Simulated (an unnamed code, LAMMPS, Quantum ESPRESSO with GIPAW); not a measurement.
# From local structure to NMR parameters in Si5Al6H4O21

The model is a hydrous aluminosilicate glass of 36 atoms, Si5Al6H4O21, relaxed by DFT.

```xyz
36
Lattice="7.5875 -0.4961 0.0176 -0.4961 7.6649 -0.1201 0.0176 -0.1201 7.6190" Properties=species:S:1:pos:R:3 pbc="T T T"
Si    4.9375    0.4344    3.8268
Si    1.2401    7.0612    5.3017
Si    3.1149    3.2442    0.1980
Si    0.3993    6.0821    2.5408
Si    2.6594    2.6468    3.0581
Al    3.7271    5.2588    4.6886
Al    3.4671    5.5718    1.8654
Al    1.1131    2.4348    5.6831
Al    6.4628   -0.1259    1.2203
Al    6.6626    4.2999    5.0491
Al    5.8746    1.6258    6.5423
H     3.5081    1.2741    6.6784
H    -0.0393    6.0973    7.0117
H     4.0198    6.8214   -0.1048
H     7.0687    1.2655    3.1861
O     7.0036    6.2142    1.4173
O     2.6025    6.2520    5.5643
O     2.3645    2.4908    1.4571
O     1.3203    2.4460    3.9266
O     6.8715    1.0647    0.0965
O     3.7864    1.4993    3.4681
O     6.2738    0.7917    2.8276
O     4.1214    6.5185    3.3343
O     0.0169    6.0848    6.0240
O     1.7584    0.8353    6.1412
O     2.1412    3.5000    6.6080
O     4.1450    1.9060    7.1200
O     4.0974    4.3669    0.7476
O     5.4312    0.4579    5.3296
O     4.2554    6.9706    0.8313
O     5.0511    4.5927    5.4967
O     7.0477    2.7026    5.7470
O     1.7458    5.7185    1.7403
O     0.7765    7.1922    3.7460
O    -0.3537    4.9164    3.3979
O     3.2751    4.1619    3.3437
```

Atoms are numbered through the whole cell, in this order.

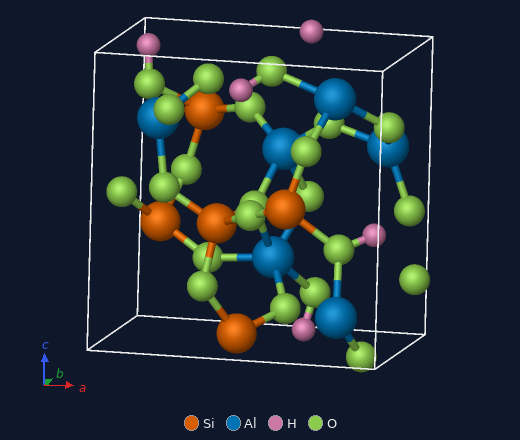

The relaxed model (silicon orange, aluminium blue, hydrogen pink, oxygen green). Bonds to atoms that aren't drawn are left out. Some periodic images of atoms are drawn too.

```csv
atom,surroundings,mean bond (Å),bridge angle (°)
O16,bridging Al-O-Si,1.672,142
O17,bridging Al-O-Si,1.672,139
O18,bridging Si-O-Si,1.642,128
O19,bridging Al-O-Si,1.689,129
O20,bridging Al-O-Al,1.691,127
O21,bridging Si-O-Si,1.634,177
O22,bridging Al-OH-Si,1.783,119
O23,O on 3 (AlAlSi),1.804,-
O24,bridging Al-OH-Si,1.802,122
O25,bridging Al-O-Si,1.697,133
O26,bridging Al-O-Si,1.677,128
O27,bridging Al-OH-Si,1.788,141
O28,bridging Al-O-Si,1.675,119
O29,bridging Al-O-Si,1.661,139
O30,bridging Al-OH-Al,1.867,122
O31,bridging Al-O-Al,1.693,133
O32,O on 3 (AlAlAl),1.795,-
O33,bridging Al-O-Si,1.670,145
O34,bridging Si-O-Si,1.655,134
O35,bridging Al-O-Si,1.683,134
O36,O on 3 (AlAlSi),1.835,-
```

Q: Estimate the NMR parameters of these atoms (PBE; GIPAW shieldings, PAW field gradients).

Reference lines, from the same functional and files: 17O: δ = (262.5 − σ) / 1.175, zero at liquid water, fitted to 6 measured sites in Al2O3, Li2SO4·H2O, MgO and SiO2, with a scatter of 5.3 ppm (standard error over the points kept). Those crystals were relaxed in atoms and cell by the unnamed code on the PAW set used for this model (soft_2). The σ that goes into the line is σ_iso plus the shape term of a spherical sample, 7.5 ppm here. No line is used for 1H: its fit to 5 measured sites scatters by 1.0 ppm, over our bar.

σ_iso holds no macroscopic shape term. C_Q is for 17O.

```csv
atom,σ_iso (ppm),span (ppm),δ_iso (ppm),C_Q (MHz),η_Q
O16,221.3,80.3,28.7,-4.23,0.53
O17,199.0,48.2,47.7,-4.25,0.55
O18,196.1,59.6,50.1,-5.46,0.33
O19,194.5,58.8,51.4,-4.04,0.98
O20,225.2,80.1,25.3,-1.91,0.65
O21,201.4,90.2,45.6,-6.66,0.03
O22,227.8,55.5,23.1,7.60,0.94
O23,193.6,63.6,52.2,-4.24,0.74
O24,225.0,42.6,25.5,7.63,0.86
O25,196.7,48.7,49.5,-3.81,0.73
O26,204.5,54.6,43.0,-4.11,0.40
O27,209.2,66.4,39.0,7.35,0.63
O28,198.7,50.8,47.9,-3.64,0.85
O29,200.9,57.1,46.0,-3.85,0.35
O30,234.7,44.4,17.2,-7.38,0.77
O31,232.6,66.3,19.0,-2.36,0.63
O32,222.3,59.3,27.8,3.61,0.19
O33,212.7,81.8,36.0,-4.61,0.27
O34,178.9,66.1,64.7,-5.54,0.25
O35,206.3,60.7,41.4,-4.44,0.10
O36,185.0,59.9,59.5,-4.36,0.94
```

Al-O-Si bridges have a mean P_Q of 4.3 MHz and Si-O-Si bridges 5.9 MHz, the drop that parts them in ¹⁷O MQMAS. A cell this small, quenched at 50 K/ps, samples local units but gives no reliable shares of them. The protons were placed by hand on the quenched network, so some sit on bridging oxygens, where a real glass might have hydrolysed the bridge. In tests on four oxide crystals this set-up gave field gradients 2 to 6 % above those of a second PAW code at oxygen, and 10 % below at Al in corundum. The k mesh (2×2×2, shifted) is coarse and was not converged for this cell. The reference line of 17O has a scatter of 5.3 ppm.

Wall times in the study that this comes from, which may hold more runs than are used here (PBE, Al6Si5H4O21, 36 atoms, k-mesh 2×2×2), on shared hosts:

| program | run | cutoff | hardware | wall time |
| --- | --- | --- | --- | --- |
| unnamed code | SCF and fields at the nuclei | 420 eV | 8 threads of Arm Neoverse N1 | 12 s |

Each time is that of one step. Some steps read the files of earlier runs, which need not all be listed here.

[Logs are printed without paths, hosts, clocks, repeated set-up lines and the standing remarks that a program may print on its own settings, such as how far it seeks lower states.]

[Hosts, paths, dates, database ids (printed as entryN), source tags and the programs' standing remarks are cut or masked in the printed files.]

[Where a shifted k mesh is named, it is that of the shielding runs; field gradients and relaxations by the unnamed code can have run on the unshifted mesh.]

[This study's Quantum ESPRESSO runs used a patched development version (8.0dev).]
